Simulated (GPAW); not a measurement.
## GaS (GaSe-type monolayer): G0W0 on several meshes in GPAW

How does the mesh move the gap of GaS (GaSe-type monolayer)?

Main program and level: GPAW 26.7.0; LDA and many-body steps on it, plane waves.

## (1) Starting point

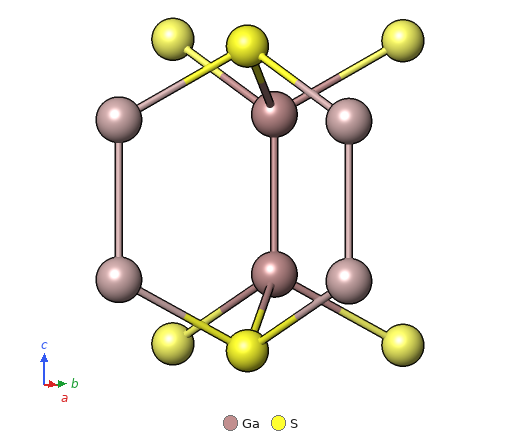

The cell as given, from the side, with the c axis up (gallium pink, sulfur yellow). Some periodic images of atoms are drawn too.

The cell holds 4 atoms: 2 Ga and 2 S. Its edges and angles: a = 3.550 Å, b = 3.550 Å, c = 15.300 Å, α = 90.0°, β = 90.0°, γ = 120.0°. Vacuum lies along c.

As a file:

```cif
data_structure
_symmetry_space_group_name_H-M 'P 1'
_symmetry_Int_Tables_number 1
_cell_length_a 3.5497
_cell_length_b 3.5497
_cell_length_c 15.3000
_cell_angle_alpha 90.000
_cell_angle_beta 90.000
_cell_angle_gamma 120.000
_cell_volume 166.96
loop_
_atom_site_label
_atom_site_type_symbol
_atom_site_fract_x
_atom_site_fract_y
_atom_site_fract_z
_atom_site_occupancy
Ga1 Ga 0.33333 0.66667 0.57908 1
Ga2 Ga 0.33333 0.66667 0.42092 1
S3 S 0.66667 0.33333 0.65060 1
S4 S 0.66667 0.33333 0.34940 1
```

The structure was relaxed with LDA. The runs that relaxed it are not among those shown.

## (2) Empty states on the mesh, 9×9×1 mesh, 281 bands

This step: GPAW 26.7.0; DFT, LDA, plane waves, PAW.

The sums over transitions need many empty states on a uniform mesh; this step solves for them.

Input file run.py:

```python
import json
import numpy as np
from gpaw.mpi import world
from gpaw import GPAW

calc = GPAW('gs.gpw').fixed_density(kpts={'size': (9, 9, 1), 'gamma': True},
    parallel={'domain': 1, 'band': 1},
    txt='nscf.txt')
calc.diagonalize_full_hamiltonian(nbands=281)
calc.write('full.gpw', mode='all')
res = {}
kpts = calc.get_ibz_k_points()
res['kpts'] = kpts
res['eigenvalues'] = [calc.get_eigenvalues(kpt=k) for k in range(len(kpts))]
res['n_electrons'] = calc.get_number_of_electrons()

if world.rank == 0:
    with open('result.json', 'w') as f:
        json.dump(res, f, default=lambda x: x.tolist())
```

Command:

```sh
$ mpirun -n 8 gpaw python run.py
```

Numbers of over 12 decimals in the logs are rounded to 6 here.

The log of the run:

```text
Diagonalizing LCAO Hamiltonian
Converting LCAO to pw mode
convergence criteria:
- Maximum integral of absolute [eigenst]ate change: 4e-08 eV^2 / valence electron
maximum number of iterations: 100

SCF iterations
|iter     |     time |      energy | eigst |  dens |
|iter:   1|  |             | +0.69 |       |
|iter:   2|  |             | -0.73 |       |
|iter:   3|  |             | -1.55 |       |
[...]
|iter:  12|  |             | -6.77 |       |
|iter:  13|  |             | -7.27 |       |
|iter:  14|  |             | -7.84c|       |
SCF steps: 14
  __  _  _
 | _ |_)|_||  |
 |__||  | ||/\| - 26.7.0

Input parameters:
  mode=PW(ecut=450.000000),
  convergence={'density': 1e-06, 'bands': -3},
  gpts=array([18, 18, 75]),
  kpts=MonkhorstPack(size=(9, 9, 1), gamma=True),
  maxiter=100,
  nbands=17,
  occupations=Occupations(name='fermi-dirac', width=0.001, fixmagmom=False),
  parallel={'domain': 1, 'band': 1},
  xc=XC(name='LDA')
Matrix size: 3617x3617
# Writing to full.gpw (mode='all')
  [... matrices ...]

timing:  # [seconds]
  Total: 86.560  # ━━━━━━━━━━━━━━━━━━━━━━━━━━━━━━━━━━━━━━━━━━━━━━━━━━━━━━━━━━
```

The job ended after 92 s (8 MPI ranks of Arm Neoverse V1, shared host; peak memory 8 GiB).

Numbers from this step:

```yaml
gap: 2.494 eV
k_of_the_valence_top: 0.2222, -0.1111, 0
k_of_the_conduction_bottom: 0.4444, 0, 0
least_direct_gap: 2.840 eV
k_points_computed: 12
lowest_point_of_the_top_converged_band_above_the_valence_top: 77.0313 eV
```

On this mesh the gap is 2.494 eV.

## (3) 9×9×1

G0W0 replaces the xc potential by the self-energy, built once from these orbitals. Only a window of levels is corrected, while the sums run over the empty bands that the input names.

This step: G0W0 on LDA, plane waves, PAW.

Input file run.py:

```python
import json
import numpy as np
from gpaw.mpi import world
from gpaw.response.g0w0 import G0W0

gw = G0W0('full.gpw',
    filename='gw',
    kpts=[0, 2, 9],
    bands=(7, 11),
    ecut=48,
    nbands=126,
    truncation='2D',
    integrate_gamma='sphere',
    q0_correction=True,
    frequencies={'type': 'nonlinear', 'domega0': 0.15, 'omega2': 15.0},
    eta=0.1,
    nblocksmax=True)
gw.calculate()
res = {mode: {k: v for k, v in r.items() if k != 'sigma_eskwn'}
       for mode, r in gw.all_results.items()}

if world.rank == 0:
    with open('result.json', 'w') as f:
        json.dump(res, f, default=lambda x: x.tolist())
```

Command:

```sh
$ mpirun -n 8 gpaw python run.py
```

The log of the run:

```text
Using integrator: PointIntegrator
NonLinearFrequencyDescriptor(from 0.000 to 60.475 eV, 152 points)
Nonperiodic BCs:  [False False  True]
Using integrator: PointIntegrator
NonLinearFrequencyDescriptor(from 0.000 to 60.475 eV, 152 points)
Nonperiodic BCs:  [False False  True]
Applying analytical 2D correction to W:
    Evaluating Gamma point contribution to W on a 19x19x1 grid
  ___  _ _ _
 |   || | | |
 | | || | | |
 |__ ||_____|
 |___|

BZ k-points: Symmetries present (total): 12

  [... matrices ...]
81 k-points: 9 x 9 x 1 Monkhorst-Pack grid
12 k-points in the irreducible part of the Brillouin zone
       k-points in crystal coordinates                weights
   0:     0.00000000    0.00000000    0.00000000          1/81
   1:     0.11111111    0.00000000    0.00000000          6/81
   2:     0.22222222   -0.11111111    0.00000000          6/81
   3:     0.22222222    0.00000000    0.00000000          6/81
   4:     0.33333333   -0.11111111    0.00000000         12/81
   5:     0.33333333    0.00000000    0.00000000          6/81
   6:     0.33333333    0.33333333    0.00000000          2/81
   7:     0.44444444   -0.22222222    0.00000000          6/81
   8:     0.44444444   -0.11111111    0.00000000         12/81
   9:     0.44444444    0.00000000    0.00000000          6/81
          ...
  11:     0.44444444    0.44444444    0.00000000          6/81

Distributing spins, k-points and bands (1 x 3 x 4) over 1 process
Number of blocks: 8

Quasi particle states:
k-points (IBZ indices): [0, 2, 9]
Band range: (7, 11)
  [... matrices ...]
Computational parameters:
Plane wave cut-off: 48 eV
Number of bands: 126
Coulomb cutoff: 2D
Broadening: 0.1 eV

fxc modes: GW
Kernel: RPA
Using full-frequency real axis integration
Summing all q:

Calculating screened Coulomb potential
2D Coulomb truncation
NonLinearFrequencyDescriptor(from 0.000 to 60.475 eV, 152 points)
Removing empty qpoint cache files...

Calculating chi0 body with:
    Ground state adapter containing:
    Number of spins: 1
    Number of kpoints: 81
    Number of irreducible kpoints: 12
    Number of completely occupied states: 9
    Number of partially occupied states: 9
    Occupied states memory: 3.337097 M / cpu

    Linear response parametrization:
    q_c: [0.0, 0.0, 0.0]
    Number of frequency points: 152
    Planewave cutoff: 48.0
    Number of bands: 126
    Number of planewaves: 113
    Broadening (eta): 0.1
    comm.size: 8
    kncomm.size: 1
    blockcomm.size: 8

    Memory estimate of potentially large arrays:
        chi0_wGG: 3.701950 M / cpu
Integrating chi0 body.

Symmetries of q_c:
    Direct symmetries (Uq -> q): 12
    Indirect symmetries (TUq -> q): 12
In total 24 allowed symmetries.

  [... matrices ...]
12 groups of equivalent kpoints. 85.185185% reduction.

Integral kind: spectral function
Integrating chi0 head and wings.

Symmetries of q_c:
    Direct symmetries (Uq -> q): 12
    Indirect symmetries (TUq -> q): 12
In total 24 allowed symmetries.

  [... matrices ...]
12 groups of equivalent kpoints. 85.185185% reduction.

Integral kind: spectral function wings

Calculating chi0 body with:
    Ground state adapter containing:
    Number of spins: 1
    Number of kpoints: 81
    Number of irreducible kpoints: 12
    Number of completely occupied states: 9
    Number of partially occupied states: 9
[... the further q-points ...]

Results:
f:      Occupation numbers
eps:     KS-eigenvalues [eV]
vxc:     KS vxc [eV]
exx:     Exact exchange [eV]
sigma:   Self-energies [eV]
dsigma:  Self-energy derivatives
Z:       Renormalization factors
qp:      QP-energies [eV]

k-point 0 (0): (0.000, 0.000, 0.000)                GW
band       f     eps     vxc     exx   sigma  dsigma       Z      qp
                                                                   GW
   7   1.000  -1.994 -16.375 -18.674   1.922  -0.311   0.763  -2.281
   8   1.000  -1.482 -13.927 -16.030   1.527  -0.311   0.763  -1.922
   9   0.000   1.358 -14.815 -10.133  -2.715  -0.262   0.792   2.917
  10   0.000   2.369 -13.956  -8.952  -3.051  -0.261   0.793   3.917

k-point 1 (2): (0.222, -0.111, 0.000)                GW
band       f     eps     vxc     exx   sigma  dsigma       Z      qp
                                                                   GW
   7   1.000  -2.610 -15.753 -18.247   2.043  -0.322   0.757  -2.951
   8   1.000  -1.348 -14.389 -16.448   1.547  -0.299   0.770  -1.743
[...]
k-point 2 (9): (0.444, 0.000, 0.000)                GW
band       f     eps     vxc     exx   sigma  dsigma       Z      qp
                                                                   GW
[...]
8   1.000  -2.452 -13.722 -15.892   1.656  -0.312   0.762  -2.843
   9   0.000   1.146 -12.270  -8.146  -2.766  -0.263   0.792   2.221
  10   0.000   1.507 -14.226  -9.497  -2.717  -0.270   0.788   3.092
```

It took 90 s on 8 MPI ranks; peak memory 2.8 GiB; 12 min of CPU time.

Numbers from this step:

- G0W0 gap on the points computed: 3.964 eV
- least direct G0W0 gap on the computed points: 4.839 eV
- Z at the valence top: 0.7700
- Z at the conduction bottom: 0.7915
- starting gap on the mesh: 2.494 eV
- k of the valence top: 0.2222, -0.1111, 0
- k of the conduction bottom: 0.4444, 0, 0

The gap on the mesh goes from 2.49 eV to 3.96 eV, a correction of +1.47 eV.

## (4) Empty states on the mesh, 6×6×1 mesh, 136 bands

This step: DFT, LDA, plane waves, PAW.

Input file run.py:

```python
import json
import numpy as np
from gpaw.mpi import world
from gpaw import GPAW

calc = GPAW('gs.gpw').fixed_density(kpts={'size': (6, 6, 1), 'gamma': True},
    nbands=158,
    convergence={'bands': 136},
    txt='nscf.txt')
calc.write('full.gpw', mode='all')
res = {}
kpts = calc.get_ibz_k_points()
res['kpts'] = kpts
res['eigenvalues'] = [calc.get_eigenvalues(kpt=k) for k in range(len(kpts))]
res['n_electrons'] = calc.get_number_of_electrons()

if world.rank == 0:
    with open('result.json', 'w') as f:
        json.dump(res, f, default=lambda x: x.tolist())
```

Command:

```sh
$ mpirun -n 8 gpaw python run.py
```

The log of the run:

```text
Diagonalizing LCAO Hamiltonian
Converting LCAO to pw mode
convergence criteria:
- Maximum integral of absolute [eigenst]ate change: 4e-08 eV^2 / valence electron
maximum number of iterations: 100

SCF iterations
|iter     |     time |      energy | eigst |  dens |
|iter:   1|  |             | +4.28 |       |
|iter:   2|  |             | +3.06 |       |
|iter:   3|  |             | +1.95 |       |
[...]
|iter:  12|  |             | -6.36 |       |
|iter:  13|  |             | -6.83 |       |
|iter:  14|  |             | -7.45c|       |
SCF steps: 14
  __  _  _
 | _ |_)|_||  |
 |__||  | ||/\| - 26.7.0

Input parameters:
  mode=PW(ecut=450.000000),
  convergence={'bands': 136},
  gpts=array([18, 18, 75]),
  kpts=MonkhorstPack(size=(6, 6, 1), gamma=True),
  maxiter=100,
  nbands=158,
  occupations=Occupations(name='fermi-dirac', width=0.001, fixmagmom=False),
  parallel={},
  xc=XC(name='LDA')
# Writing to full.gpw (mode='all')
  [... matrices ...]

timing:  # [seconds]
  Total: 0.065  # ━━━━━━━━━━━━━━━━━━━━━━━━━━━━━━━━━━━━━━━━━━━━━━━━━━━━━━━━━━━
```

The job ended after 21 s (8 MPI ranks; peak memory 1.4 GiB; 2.8 min of CPU time).

Numbers from this step:

- gap: 2.485 eV
- k of the valence top: 0.1667, 0, 0
- k of the conduction bottom: 0.5, 0.5, 0
- least direct gap: 2.840 eV
- k points computed: 7
- lowest point of the top converged band, above the valence top: 46.02 eV

On this mesh the gap is 2.485 eV.

## (5) 6×6×1

This step: G0W0 on LDA, plane waves, PAW.

Input file run.py:

```python
import json
import numpy as np
from gpaw.mpi import world
from gpaw.response.g0w0 import G0W0

gw = G0W0('full.gpw',
    filename='gw',
    kpts=[0, 1, 6],
    bands=(7, 11),
    ecut=48,
    nbands=126,
    truncation='2D',
    integrate_gamma='sphere',
    q0_correction=True,
    frequencies={'type': 'nonlinear', 'domega0': 0.15, 'omega2': 15.0},
    eta=0.1,
    nblocksmax=True)
gw.calculate()
res = {mode: {k: v for k, v in r.items() if k != 'sigma_eskwn'}
       for mode, r in gw.all_results.items()}

if world.rank == 0:
    with open('result.json', 'w') as f:
        json.dump(res, f, default=lambda x: x.tolist())
```

Command:

```sh
$ mpirun -n 8 gpaw python run.py
```

The log of the run:

```text
Using integrator: PointIntegrator
NonLinearFrequencyDescriptor(from 0.000 to 60.475 eV, 152 points)
Nonperiodic BCs:  [False False  True]
Using integrator: PointIntegrator
NonLinearFrequencyDescriptor(from 0.000 to 60.475 eV, 152 points)
Nonperiodic BCs:  [False False  True]
Applying analytical 2D correction to W:
    Evaluating Gamma point contribution to W on a 27x27x1 grid
  ___  _ _ _
 |   || | | |
 | | || | | |
 |__ ||_____|
 |___|

BZ k-points: Symmetries present (total): 12

  [... matrices ...]
36 k-points: 6 x 6 x 1 Monkhorst-Pack grid + [1/12,1/12,0.000000]
7 k-points in the irreducible part of the Brillouin zone
       k-points in crystal coordinates                weights
   0:     0.00000000    0.00000000    0.00000000          1/36
   1:     0.16666667    0.00000000    0.00000000          6/36
   2:     0.33333333   -0.16666667    0.00000000          6/36
   3:     0.33333333    0.00000000    0.00000000          6/36
   4:     0.33333333    0.33333333    0.00000000          2/36
   5:     0.50000000    0.33333333    0.00000000         12/36
   6:     0.50000000    0.50000000    0.00000000          3/36

Distributing spins, k-points and bands (1 x 3 x 4) over 1 process
Number of blocks: 8

Quasi particle states:
k-points (IBZ indices): [0, 1, 6]
Band range: (7, 11)
  [... matrices ...]
Computational parameters:
Plane wave cut-off: 48 eV
Number of bands: 126
Coulomb cutoff: 2D
Broadening: 0.1 eV

fxc modes: GW
Kernel: RPA
Using full-frequency real axis integration
Summing all q:

Calculating screened Coulomb potential
2D Coulomb truncation
NonLinearFrequencyDescriptor(from 0.000 to 60.475 eV, 152 points)
Removing empty qpoint cache files...

Calculating chi0 body with:
    Ground state adapter containing:
    Number of spins: 1
    Number of kpoints: 36
[...]
comm.size: 8
    kncomm.size: 1
    blockcomm.size: 8

    Memory estimate of potentially large arrays:
        chi0_wGG: 3.701950 M / cpu
Integrating chi0 body.

Symmetries of q_c:
    Direct symmetries (Uq -> q): 12
    Indirect symmetries (TUq -> q): 12
In total 24 allowed symmetries.

  [... matrices ...]
7 groups of equivalent kpoints. 80.555556% reduction.

Integral kind: spectral function
Integrating chi0 head and wings.

Symmetries of q_c:
    Direct symmetries (Uq -> q): 12
    Indirect symmetries (TUq -> q): 12
In total 24 allowed symmetries.

  [... matrices ...]
7 groups of equivalent kpoints. 80.555556% reduction.

Integral kind: spectral function wings

Calculating chi0 body with:
    Ground state adapter containing:
    Number of spins: 1
    Number of kpoints: 36
    Number of irreducible kpoints: 7
    Number of completely occupied states: 9
    Number of partially occupied states: 9
[... the further q-points ...]

Results:
f:      Occupation numbers
eps:     KS-eigenvalues [eV]
vxc:     KS vxc [eV]
exx:     Exact exchange [eV]
sigma:   Self-energies [eV]
dsigma:  Self-energy derivatives
Z:       Renormalization factors
qp:      QP-energies [eV]

k-point 0 (0): (0.000, 0.000, 0.000)                GW
band       f     eps     vxc     exx   sigma  dsigma       Z      qp
                                                                   GW
   7   1.000  -1.994 -16.375 -18.711   1.973  -0.316   0.760  -2.270
   8   1.000  -1.482 -13.927 -16.028   1.517  -0.313   0.761  -1.927
   9   0.000   1.358 -14.815 -10.090  -2.764  -0.275   0.785   2.897
[...]
k-point 1 (1): (0.167, 0.000, 0.000)                GW
band       f     eps     vxc     exx   sigma  dsigma       Z      qp
                                                                   GW
[...]
k-point 2 (6): (0.500, 0.500, 0.000)                GW
band       f     eps     vxc     exx   sigma  dsigma       Z      qp
                                                                   GW
[...]
9   0.000   1.131 -12.328  -8.200  -2.790  -0.264   0.791   2.189
  10   0.000   1.445 -14.188  -9.467  -2.726  -0.268   0.789   3.018
```

The job ended after 29 s (8 MPI ranks; peak memory 2.3 GiB; 3.8 min of CPU time).

This step gave:

```yaml
g0w0_gap_on_the_points_computed: 3.946 eV
least_direct_g0w0_gap_on_the_computed_points: 4.825 eV
z_at_the_valence_top: 0.7689
z_at_the_conduction_bottom: 0.7910
starting_gap_on_the_mesh: 2.485 eV
k_of_the_valence_top: 0.1667, 0, 0
k_of_the_conduction_bottom: 0.5, 0.5, 0
```

Against G0W0 in GPAW (9×9×1 mesh, 126 bands, screening to 48 eV, full frequency, Hilbert transform), the gap moves by −0.017 eV.

## (6) The runs together

Times are wall times on 8 MPI ranks of Arm Neoverse V1, shared host, good to a factor of about two.

```csv
run,mesh,bands,screening cutoff (eV),DFT gap (eV),gap on the mesh (eV),direct (eV),time
9×9×1,9×9×1,126,48,2.494,3.964,4.839,90 s
6×6×1,6×6×1,126,48,2.485,3.946,4.825,29 s
```

## (7) Results

```json
{
  "9×9×1": "3.964 eV",
  "6×6×1": "3.946 eV",
  "known limits": "not at the basis limit; no spin-orbit coupling"
}
```

What this shows: 6×6×1: −0.017 eV against 9×9×1, −0.010 eV of it in the start. Bands and cutoff are finite, so the gap is not at the basis limit. The miss can reach some tenths of an eV and take either sign; the mesh is an error of its own. These stock PAW sets were not made for GW; the filled d or f shell of Ga lies in the frozen core, which bears on start and correction. In the G0W0 runs levels were corrected at 3 k points alone, so a gap called «on the mesh» is the least over those, and an edge elsewhere would be missed. The many-body steps are scalar-relativistic: spin-orbit coupling is not in them.

[Paths, hosts, dates, memory and timing lines, banners, echoed tables and standing remarks are left out of the program output.]

[Logs are printed without paths, hosts, clocks, repeated set-up lines and the standing remarks that a program may print on its own settings, such as how far it seeks lower states.]

[Runs of the session that timed out or met a known fault of the program may be left out.]

[Hosts, paths, dates, database ids (printed as entryN), source tags and the programs' standing remarks are cut or masked in the printed files.]
